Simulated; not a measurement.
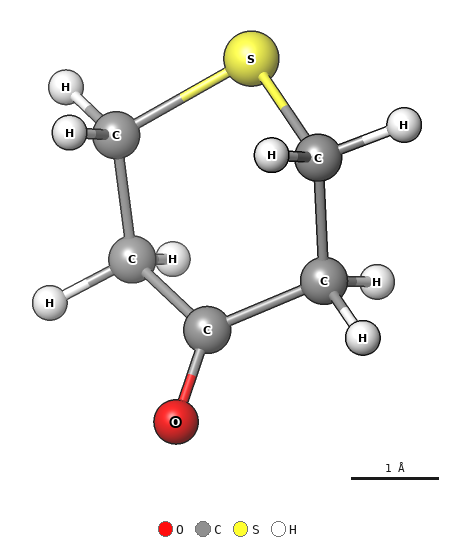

**Figure 1.** The input geometry (ball-and-stick view, seen at a tilt).

Frequency calculation of C₅H₈OS

System: C₅H₈OS.
Method: BHLYP/6-31G**, RKS.

The geometry was optimised with BHLYP/6-31G**. Figures and captions count atoms from 1; the log counts them from 0 in places.

**Log**
```
Functional definition: BHLYP
  name "BHLYP"
  parameter a = 0.5
  exchange = (1 - a)*b88_x + a*exact_x
  correlation = lyp_c
1593 factors; integrals over basis functions are off by at most 2.7e-4 eV
mean field evaluation 1: about -18188.4639 eV, gradient 4.8e1 eV
mean field evaluation 2: about -18188.5716 eV, gradient 5.1e1 eV
mean field evaluation 4: about -18193.2439 eV, gradient 3.2e0 eV
mean field evaluation 8: about -18193.3489 eV, gradient 2.1e-1 eV
mean field evaluation 16: about -18193.3490 eV, gradient 4.9e-5 eV
mean field -18193.34900492 eV, -668.5932440361 hartree, gradient 4.9e-5 eV, S^2 0.000000; 0 other end points of the search recorded, 0 dependent functions left out
the calculation of the forces begins
reference -18193.34914853 eV, -668.5932493135 hartree; 31, 31 occupied and 118, 118 virtual orbitals, 1593 factors
these checks for a lower state are left out or cut short: stability, starts, cluster_reference, orbital_swaps, neighbouring_geometries, increment
1593 factors; integrals over basis functions are off by at most 2.7e-4 eV
mean field -18193.34897357 eV, -668.5932428840 hartree, gradient 1.7e-6 eV, S^2 0.000000; 0 other end points of the search recorded, 0 dependent functions left out
[... from here on the field's lines of each further geometry are left out, up to the last ...]
the calculation of the forces begins
reference -18193.34909422 eV, -668.5932473178 hartree; 31, 31 occupied and 118, 118 virtual orbitals, 1593 factors
these checks for a lower state are left out or cut short: stability, starts, cluster_reference, orbital_swaps, neighbouring_geometries, increment
1593 factors; integrals over basis functions are off by at most 2.7e-4 eV
mean field -18193.34894958 eV, -668.5932420021 hartree, gradient 1.0e-6 eV, S^2 0.000000; 0 other end points of the search recorded, 0 dependent functions left out
the calculation of the forces begins
reference -18193.34909319 eV, -668.5932472798 hartree; 31, 31 occupied and 118, 118 virtual orbitals, 1593 factors
Total energy: -18193.34914853 eV, -668.5932493135 hartree
Atom 0 at    -0.044696    -1.795515    -1.661233 Å, force     0.000055     0.003734     0.001812 eV/Å
Atom 1 at    -0.006961    -1.093460    -0.685501 Å, force     0.000446    -0.006183     0.003512 eV/Å
Atom 2 at    -1.265965    -0.717013     0.065787 Å, force    -0.000674     0.002924    -0.002870 eV/Å
Atom 3 at    -1.402744     0.786646     0.298525 Å, force    -0.000320    -0.000803    -0.000063 eV/Å
Atom 4 at    -0.002238     1.486854     1.214847 Å, force    -0.000149     0.000787    -0.000101 eV/Å
Atom 5 at     1.306185     0.940236     0.083221 Å, force     0.000387    -0.000831     0.000001 eV/Å
Atom 6 at     1.304251    -0.571301    -0.138418 Å, force    -0.000010     0.003020    -0.003087 eV/Å
Atom 7 at    -1.245916    -1.222763     1.030447 Å, force     0.000888    -0.000194    -0.000937 eV/Å
Atom 8 at    -2.110861    -1.095350    -0.501722 Å, force    -0.000064    -0.000729     0.000338 eV/Å
Atom 9 at    -2.289454     0.997706     0.886522 Å, force    -0.000131     0.000230     0.000703 eV/Å
Atom 10 at    -1.508226     1.311172    -0.647847 Å, force     0.000370    -0.000529     0.000264 eV/Å
Atom 11 at     2.245026     1.254841     0.526103 Å, force     0.000208     0.000199     0.000642 eV/Å
Atom 12 at     1.201714     1.464786    -0.863250 Å, force    -0.000215    -0.000611     0.000297 eV/Å
Atom 13 at     1.493205    -1.067428     0.812847 Å, force    -0.000997    -0.000282    -0.000751 eV/Å
Atom 14 at     2.086381    -0.857432    -0.835163 Å, force     0.000206    -0.000734     0.000240 eV/Å
Dipole moment:     0.005709     0.176832     0.198031 e Å
Vibrations: 82.38 195.95 255.99 343.13 397.60 467.11 513.29 689.97 698.87 734.40 788.58 808.65 953.57 991.40 1026.33 1039.66 1097.02 1152.67 1203.31 1254.04 1295.22 1317.11 1362.42 1391.34 1411.66 1416.94 1520.77 1531.25 1537.83 1547.04 1918.63 3135.76 3140.34 3152.74 3155.27 3206.99 3208.29 3218.29 3219.23 cm⁻¹, zero-point energy 3.495178 eV
```

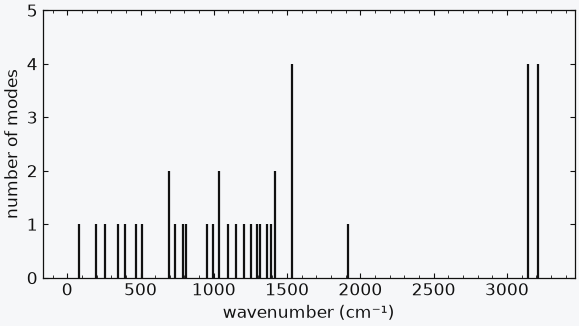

**Figure 2.** Harmonic vibrational wavenumbers from the force constants; neighbouring modes closer than 14 cm⁻¹ are counted in one stick. 39 modes from 82 to 3219 cm⁻¹, none imaginary.

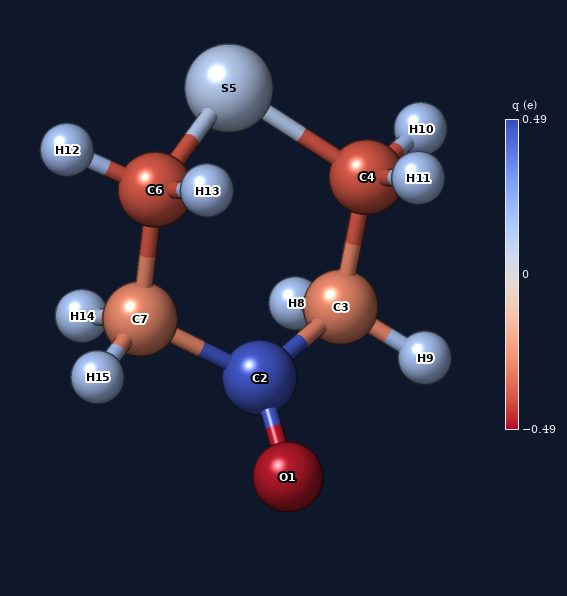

**Figure 3.** Mulliken charges, as the colour of each atom (ball-and-stick view, seen at a tilt; atoms are numbered from 1 in the order of the input). By element: O −0.47, C −0.38 to +0.46, S +0.11 and H +0.15 to +0.16 e.

This output came from the following input.

**Input**
```yaml
crystal:
  periodic: [false, false, false]
  atoms:
    - symbol: O
      position_ang: [-0.044696, -1.795515, -1.661233]
    - symbol: C
      position_ang: [-0.006961, -1.093460, -0.685501]
    - symbol: C
      position_ang: [-1.265965, -0.717013, 0.065787]
    - symbol: C
      position_ang: [-1.402744, 0.786646, 0.298525]
    - symbol: S
      position_ang: [-0.002238, 1.486854, 1.214847]
    - symbol: C
      position_ang: [1.306185, 0.940236, 0.083221]
    - symbol: C
      position_ang: [1.304251, -0.571301, -0.138418]
    - symbol: H
      position_ang: [-1.245916, -1.222763, 1.030447]
    - symbol: H
      position_ang: [-2.110861, -1.095350, -0.501722]
    - symbol: H
      position_ang: [-2.289454, 0.997706, 0.886522]
    - symbol: H
      position_ang: [-1.508226, 1.311172, -0.647847]
    - symbol: H
      position_ang: [2.245026, 1.254841, 0.526103]
    - symbol: H
      position_ang: [1.201714, 1.464786, -0.863250]
    - symbol: H
      position_ang: [1.493205, -1.067428, 0.812847]
    - symbol: H
      position_ang: [2.086381, -0.857432, -0.835163]
basis:
  gaussian:
    orbitals: 6-31G_st__st_.json
hamiltonian:
  xc: {name: BHLYP}
phonons:
  temperatures: {t_min: 300, t_max: 1500, t_step: 300}
```

Command:
```bash
dft run input.yaml --threads 4 --pin off --max-ram 12180MiB --events-out events.jsonl --progress --plain --runs-dir runs
```

**Summary**

| quantity | value |
| --- | --- |
| outcome | converged |
| total energy | −668.593249 hartree |
| basis functions | 149 |
| largest force | 0.007 eV/Å |
| zero-point energy | 0.128445 hartree |
| dipole moment | 1.28 D |
| wavenumbers, lowest and highest | 82 and 3219 cm⁻¹ |
| hardware | 4 threads of Arm Neoverse V2, 128 GiB of memory available, shared host |
| wall time | 3.4 min (CPU time 13 min) |
| peak memory | 0.44 GiB |
